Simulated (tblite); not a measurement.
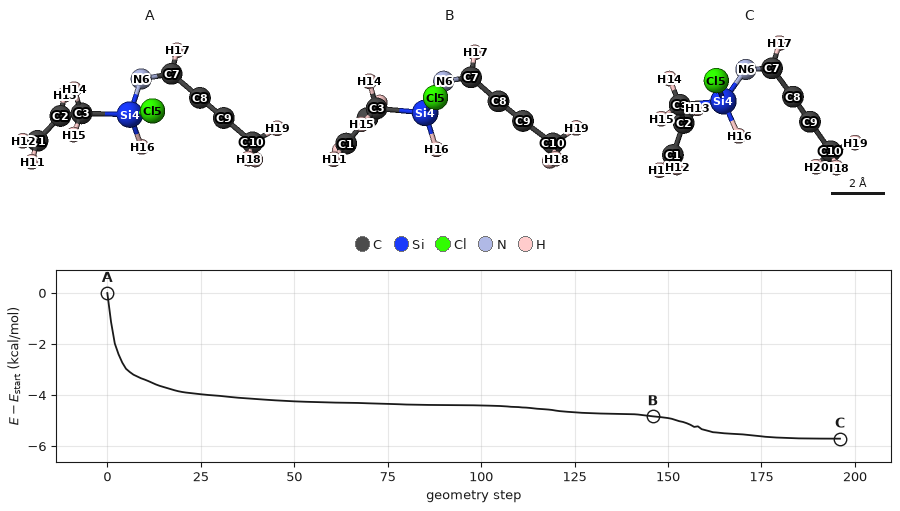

Frames of a relaxation of C7H10ClNSi, marked on the history of the run. Style: ball-and-stick. Shown at a tilt.

These are results of tblite, GFN2-xTB geometry optimisation, gas phase, not measurements. 

**Describe the path.**

H12 moves most after the best rigid fit: 2.32 Å. By element the largest moves are H 2.32 Å, Cl 2.02 Å, C 1.48 Å, N 1.11 Å, Si 1.07 Å. Near-neighbour distances that change, for instance: C3–Si4 1.867 → 1.911 Å, C2–C3 1.525 → 1.485 Å, Si4–Cl5 2.061 → 2.023 Å, N6–C7 1.295 → 1.262 Å. Bond angles that change, for instance: Si4–N6–C7 125.0° → 136.1°, N6–Si4–H16 110.6° → 120.3°, Cl5–Si4–N6 110.1° → 103.6°. Among other motions, groups turn about Si4–N6 by about 60°. After 196 geometry steps the energy has fallen by 5.70 kcal/mol. From step 0 to 146: H16 moves most (1.10 Å), energy −4.83 kcal/mol. From step 146 to 196: H12 moves most (1.54 Å), energy −0.87 kcal/mol.

```json
{"step": "0", "E − E(0), kcal/mol": "0.00"}
{"step": "1", "E − E(0), kcal/mol": "-1.13"}
{"step": "2", "E − E(0), kcal/mol": "-1.97"}
{"step": "3", "E − E(0), kcal/mol": "-2.40"}
{"step": "4", "E − E(0), kcal/mol": "-2.72"}
{"step": "5", "E − E(0), kcal/mol": "-2.96"}
{"step": "6", "E − E(0), kcal/mol": "-3.09"}
{"step": "7", "E − E(0), kcal/mol": "-3.20"}
{"step": "8", "E − E(0), kcal/mol": "-3.27"}
{"step": "9", "E − E(0), kcal/mol": "-3.34"}
{"step": "10", "E − E(0), kcal/mol": "-3.39"}
{"step": "20", "E − E(0), kcal/mol": "-3.87"}
{"step": "30", "E − E(0), kcal/mol": "-4.02"}
{"step": "39", "E − E(0), kcal/mol": "-4.14"}
{"step": "49", "E − E(0), kcal/mol": "-4.23"}
{"step": "59", "E − E(0), kcal/mol": "-4.28"}
{"step": "69", "E − E(0), kcal/mol": "-4.31"}
{"step": "79", "E − E(0), kcal/mol": "-4.36"}
{"step": "88", "E − E(0), kcal/mol": "-4.38"}
{"step": "98", "E − E(0), kcal/mol": "-4.39"}
{"step": "108", "E − E(0), kcal/mol": "-4.45"}
{"step": "118", "E − E(0), kcal/mol": "-4.56"}
{"step": "127", "E − E(0), kcal/mol": "-4.69"}
{"step": "137", "E − E(0), kcal/mol": "-4.73"}
{"step": "147", "E − E(0), kcal/mol": "-4.84"}
{"step": "157", "E − E(0), kcal/mol": "-5.24"}
{"step": "167", "E − E(0), kcal/mol": "-5.51"}
{"step": "176", "E − E(0), kcal/mol": "-5.63"}
{"step": "186", "E − E(0), kcal/mol": "-5.69"}
{"step": "196", "E − E(0), kcal/mol": "-5.70"}
```

The GFN2-xTB geometry optimisation behind this (20 atoms in its input) took 3.6 s on one thread of Intel Xeon at 2.7 GHz, with a peak memory of 0.18 GiB. The host was shared, so the time is rough.
